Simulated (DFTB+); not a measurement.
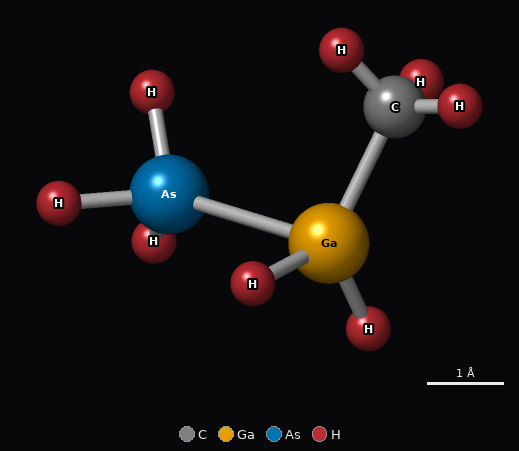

Figure 1. The structure as given in the input (ball-and-stick view, seen at a tilt). Sticks mark near contacts. Bond lengths as drawn: As–Ga 2.86 Å, As–H 1.49 to 1.50 Å, C–Ga 2.01 Å, C–H 1.09 to 1.10 Å and Ga–H 1.57 Å.

Energy and gradient calculation of CH$_{8}$AsGa

- system: CH$_{8}$AsGa
- method: GFN2-xTB, R-SCC, dispersion built in, COSMO solvent thf (DFTB+ 25.1)

The geometry comes from this level: GFN2-xTB.

Input file (dftb_in.hsd)
```
Geometry = GenFormat {
  11 C
  C Ga As H
     1  1     -0.833910      1.481270     -0.966570
     2  2     -0.986240     -0.510420     -0.713530
     3  3      1.168760     -0.898470      1.120560
     4  4      0.153470      1.753310     -1.358020
     5  4     -0.971000      2.010210     -0.015950
     6  4     -1.576200      1.880740     -1.665130
     7  4     -0.382420     -1.546360     -1.728890
     8  4     -2.013790     -1.166070      0.278630
     9  4      1.026550     -1.449870      2.500330
    10  4      2.041320      0.196610      1.651220
    11  4      2.373450     -1.750950      0.897350
}

Hamiltonian = xTB {
  Method = "GFN2-xTB"
  Solvation = Cosmo {
    Solvent = fromName {
      "thf"
    }
    RadiiScaling {
      C = 1.1
      Ga = 1.1
      As = 1.1
      H = 1.1
    }
    AngularGrid = 110
    FreeEnergyShift [kcal/mol] = 0.0
    Solver = DomainDecomposition {
      MaxMoment = 10
      Accuracy = 1e-08
    }
  }
}

Analysis {
  PrintForces = Yes
}

Options {
  WriteResultsTag = Yes
}

ParserOptions {
  ParserVersion = 14
}
```

Run on 1 thread of Intel Xeon @ 2.50GHz (Skylake/Cascade Lake), 32 GiB of memory available, shared host.

Command:
```bash
dftb+ > output.log
```

What the program printed
```
|  DFTB+ development version (commit: a23bfb2)

Reading input file 'dftb_in.hsd'
Parser version: 14

--------------------------------------------------------------------------------

Processed input in HSD format written to 'dftb_pin.hsd'

Starting initialization...
--------------------------------------------------------------------------------
OpenMP threads:              1
Chosen random seed:          538634973
Current stacksize:           unlimited
Mode:                        Static calculation
Self consistent charges:     Yes
SCC-tolerance:                 0.100000E-04
Max. scc iterations:                    100
Shell resolved Hubbard:      Yes
Spin polarisation:           No
Nr. of up electrons:            10.000000
Nr. of down electrons:          10.000000
Periodic boundaries:         No
Electronic solver:           Relatively robust
Mixer:                       Broyden mixer
Mixing parameter:                  0.200000
Nr. of chrg. vec. in memory:            100
Max. SCC-cycles:                        100
tblite library version:      0.3.0
-> parametrization:          GFN2-xTB
-> repulsion:                Yes
-> dispersion:               Yes
-> halogen bonding:          No
-> electrostatics:           Yes
   -> isotropic:             Yes
   -> anisotropic:           Yes
   -> third-order:           Yes
Electronic temperature:              0.950045E-03 H      0.258520E-01 eV
Initial charges:             Set automatically (system chrg:   0.000E+00)
Included shells:             C:  s, p
                            Ga:  s, p, d
                            As:  s, p, d
                             H:  s
Solvation:                   conductor like screening model
Dielectric constant:           1.000000E+01
Free energy shift:             0.000000E+00 H      0.000000E+00 eV
Grid points:                   1.210000E+03 total           110 per atom
Solver:                      domain decomposition
SASA model:                  No
Solvated fields rescaled:    Yes
Extra options:
                             Mulliken analysis
                             Force calculation
Force type                   original

--------------------------------------------------------------------------------

***  Geometry step: 0

 iSCC Total electronic   Diff electronic      SCC error
    1   -0.97348157E+01    0.00000000E+00    0.19634785E+01
    2   -0.97936371E+01   -0.97348157E+01    0.14225140E+01
    3   -0.98149496E+01   -0.58821383E-01    0.13180216E+01
    4   -0.98109357E+01   -0.21312496E-01    0.51156968E+00
    5   -0.98078753E+01    0.40138850E-02    0.49053955E+00
    6   -0.98136807E+01    0.30604447E-02    0.11399283E+00
    7   -0.98144303E+01   -0.58053840E-02    0.90654404E-01
    8   -0.98155111E+01   -0.74963728E-03    0.36958933E-01
    9   -0.98154322E+01   -0.10808002E-02    0.22055704E-01
   10   -0.98156128E+01    0.78883739E-04    0.76588080E-02
   11   -0.98156880E+01   -0.18058811E-03    0.45511399E-02
   12   -0.98156770E+01   -0.75206061E-04    0.18235290E-02
   13   -0.98156640E+01    0.11043960E-04    0.12342911E-02
   14   -0.98156759E+01    0.12995237E-04    0.57917732E-04
   15   -0.98156766E+01   -0.11884172E-04    0.13163139E-03
   16   -0.98156760E+01   -0.77377679E-06    0.81843089E-05

Total Energy:                       -9.7431909678 H         -265.1257 eV
Extrapolated to 0K:                 -9.7431909678 H         -265.1257 eV
Total Mermin free energy:           -9.7431909678 H         -265.1257 eV
Force related energy:               -9.7431909678 H         -265.1257 eV

Cavity information written to dftbp.cosmo

--------------------------------------------------------------------------------
--------------------------------------------------------------------------------
SCC                                    +       0.74 ( 96.4%)       0.76 ( 96.5%)
Post-SCC processing                    +       0.02 (  2.1%)       0.02 (  2.2%)
--------------------------------------------------------------------------------
Missing                                +       0.01 (  1.5%)       0.01 (  1.4%)
Total                                  =       0.77 (100.0%)       0.79 (100.0%)
--------------------------------------------------------------------------------
```

File detailed.out
```
Fermi distribution function

Calculation with static geometry

********************************************************************************
 iSCC Total electronic   Diff electronic      SCC error
   16   -0.98156760E+01   -0.77377679E-06    0.81843089E-05
********************************************************************************

 Total charge:    -0.00000000

 Atomic gross charges (e)
 Atom           Charge
    1      -0.14935982
    2      -0.06631078
    3       0.14157879
    4       0.08078717
    5       0.08053404
    6       0.06146002
    7      -0.16553675
    8      -0.16607804
    9       0.05892287
   10       0.06378308
   11       0.06021943

Nr. of electrons (up):     20.00000000
Atom populations (up)
 Atom       Population
    1       4.14935982
    2       3.06631078
    3       4.85842121
    4       0.91921283
    5       0.91946596
    6       0.93853998
    7       1.16553675
    8       1.16607804
    9       0.94107713
   10       0.93621692
   11       0.93978057

l-shell populations (up)
 Atom Sh.   l       Population
    1   1   0       1.04734125
    1   2   1       3.10201857
    2   1   0       1.45836380
    2   2   1       1.12228922
    2   3   2       0.48565775
    3   1   0       1.81011771
    3   2   1       2.91468645
    3   3   2       0.13361706
    4   1   0       0.91921283
    5   1   0       0.91946596
    6   1   0       0.93853998
    7   1   0       1.16553675
    8   1   0       1.16607804
    9   1   0       0.94107713
   10   1   0       0.93621692
   11   1   0       0.93978057

Orbital populations (up)
 Atom Sh.   l   m       Population  Label
    1   1   0   0       1.04734125  s
    1   2   1  -1       1.10416596  p_y
    1   2   1   0       1.00039712  p_z
    1   2   1   1       0.99745549  p_x
    2   1   0   0       1.45836380  s
    2   2   1  -1       0.49959032  p_y
    2   2   1   0       0.34285218  p_z
    2   2   1   1       0.27984672  p_x
    2   3   2  -2       0.03790587  d_xy
    2   3   2  -1       0.08948872  d_yz
    2   3   2   0       0.15471248  d_z2
    2   3   2   1       0.08480630  d_xz
    2   3   2   2       0.11874438  d_x2-y2
    3   1   0   0       1.81011771  s
    3   2   1  -1       0.89549611  p_y
    3   2   1   0       0.99470471  p_z
    3   2   1   1       1.02448563  p_x
    3   3   2  -2       0.05449088  d_xy
    3   3   2  -1      -0.00222568  d_yz
    3   3   2   0       0.02292046  d_z2
    3   3   2   1       0.00430775  d_xz
    3   3   2   2       0.05412365  d_x2-y2
    4   1   0   0       0.91921283  s
    5   1   0   0       0.91946596  s
    6   1   0   0       0.93853998  s
    7   1   0   0       1.16553675  s
    8   1   0   0       1.16607804  s
    9   1   0   0       0.94107713  s
   10   1   0   0       0.93621692  s
   11   1   0   0       0.93978057  s

Fermi level:                        -0.3015887411 H           -8.2066 eV
Band energy:                        -9.7961286408 H         -266.5662 eV
TS:                                  0.0000000000 H            0.0000 eV
Band free energy (E-TS):            -9.7961286408 H         -266.5662 eV
Extrapolated E(0K):                 -9.7961286408 H         -266.5662 eV
Input / Output electrons (q):     20.0000000000     20.0000000000

Energy H0:                          -9.8256210186 H         -267.3688 eV
Energy SCC:                          0.0249783789 H            0.6797 eV
Solvation energy:                   -0.0150333504 H           -0.4091 eV
Total Electronic energy:            -9.8156759901 H         -267.0981 eV
Repulsive energy:                    0.0785267359 H            2.1368 eV
Total energy:                       -9.7431909678 H         -265.1257 eV
Extrapolated to 0:                  -9.7431909678 H         -265.1257 eV
Total Mermin free energy:           -9.7431909678 H         -265.1257 eV
Force related energy:               -9.7431909678 H         -265.1257 eV

Non-constrained calculation

SCC converged

Total Forces
    1     -0.000649686842     -0.001872613365     -0.000135353529
    2      0.007494427162      0.006518657471      0.004898663071
    3     -0.001752208630      0.000984156858     -0.001368290152
    4      0.000184002890     -0.000726496132     -0.000023810338
    5     -0.000105511777     -0.000666719888      0.000321301749
    6     -0.000581284123     -0.000011854457     -0.000469198916
    7     -0.001499613864     -0.002042349560     -0.000968053316
    8     -0.001655910118     -0.002058689238     -0.000890805834
    9     -0.000847390908     -0.000164141141     -0.000084802226
   10     -0.000451836399      0.000265703252     -0.000526359031
   11     -0.000134987391     -0.000225653799     -0.000753291477

Maximal derivative component:        0.749443E-02 au

Dipole moment:    1.54393405    0.94556125    1.08340487 au
Dipole moment:    3.92428925    2.40337717    2.75374073 Debye
```

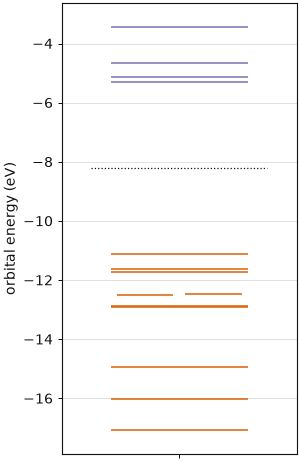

Figure 2. Orbital energies near the frontier; the dotted line parts filled from empty levels, and levels within 0.02 eV of each other stand side by side. Highest filled −11.12 eV, lowest empty −5.30 eV, 5.82 eV apart.

Key numbers

| quantity | value |
| --- | --- |
| outcome | converged |
| Mermin free energy | −9.743191 hartree |
| solvation energy | −0.015033 hartree |
| basis functions | 30 |
| largest force | 0.570 eV/Å |
| HOMO | −11.12 eV |
| LUMO | −5.30 eV |
| dipole moment | 5.36 D |
| wall time | 0.87 s |
| peak memory | 0.07 GiB |

Settings noted for this run: angular_grid.
